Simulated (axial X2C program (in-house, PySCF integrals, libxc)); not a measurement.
## Relativistic diatomic calculation for DbCl⁺

- system: DbCl⁺, single determinant with Ω = 3/2. The distance is the PBE0 minimum at charge 1.
- method: expectation values, HF and Kohn-Sham, two-component X2C with atomic mean-field Coulomb and Gaunt terms, Db dyall-cv3z, Cl dyall-av3z (cores contracted) (axial X2C program (in-house, PySCF integrals, libxc))

The input:
```
{"zs": [105, 17], "q": 1, "bas": ["dyall-cv3z", "dyall-av3z"], "r0": 2.48, "levels": ["PBE0", "HF", "BP86", "PBE50", "r2SCAN"], "nst": 3}
```

The line is the task of a batch: nuclear charges, charge, bases, the levels to run, a first guess of the distance and further settings. This report covers the levels named above. The log is that of the reference distance, started from orbitals converged before.

Launched within a batch (the task file carries these settings):
```bash
python <driver script> task.json out
```

The program's output:
```
two-component X2C + atomic mean field  PBE0
basis functions 284  fitting functions 1262  grid points 5079
iter        total energy     max residual
   1     -40104.427434570     6.78e-05
   2     -40104.427434570     1.10e-06
converged
one-electron -54913.73601776  Coulomb 15090.90997721  exact exchange -161.48509441  xc functional -497.25110140  nuclear repulsion 426.44754921  atomic mean-field constant -49.31274743
```

Expectation values by level of theory:

| quantity | PBE0 | HF | BP86 | PBE50 | r2SCAN |
| --- | --- | --- | --- | --- | --- |
| effective field for an electron dipole moment (GV/cm) | −127 | −911 | −62.5 | −326 | −140 |
| field gradient at the first nucleus (a.u.) | −2.82 | −14.3 | −0.719 | −5.95 | −2.83 |
| field gradient at the second nucleus (a.u.) | 0.635 | 0.422 | 0.563 | 0.651 | 0.606 |
| A∥/gI, first nucleus (MHz) | 1680 | −2210 | 1610 | 2270 | 1410 |
| A∥/gI, second nucleus (MHz) | 12.3 | 2.63 | 14.0 | 11.0 | 17.5 |

Each column comes from one determinant, in a basis with contracted cores. The levels disagree widely: the effective field runs from −911 to −62.5 GV/cm, A∥/gI at the first nucleus runs from −2210 to 2270 MHz, A∥/gI at the second nucleus runs from 2.63 to 17.5 MHz and the field gradient at the first nucleus runs from −14.3 to −0.719 a.u. They may not all have settled in the same state, and these values aren't reliable properties of the molecule.

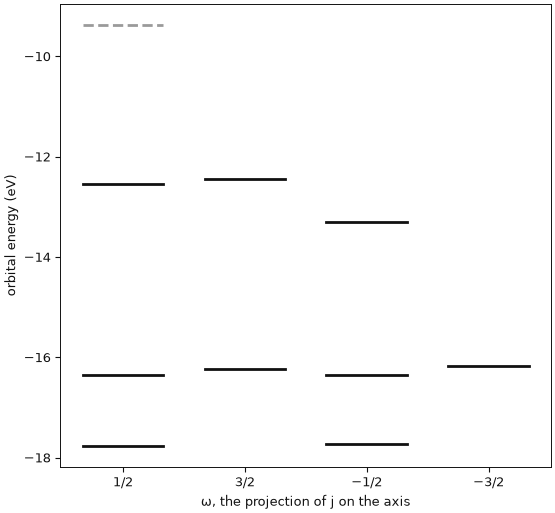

Fig. 1: Orbital energies (PBE0) near the frontier at 2.21 Å, filled (solid) and empty (dashed). The highest filled spinor (3/2; 96 % Db d) lies at −12.44 eV, the lowest empty one (1/2; 67 % Db d, 16 % Db p) at −9.37 eV.

Key numbers:

- outcome: converged; the levels of theory disagree widely
- hardware: 1 thread of Intel Xeon (Granite Rapids), 192 GiB of memory available, shared host
- wall time: 10 s
- peak memory: 0.57 GiB
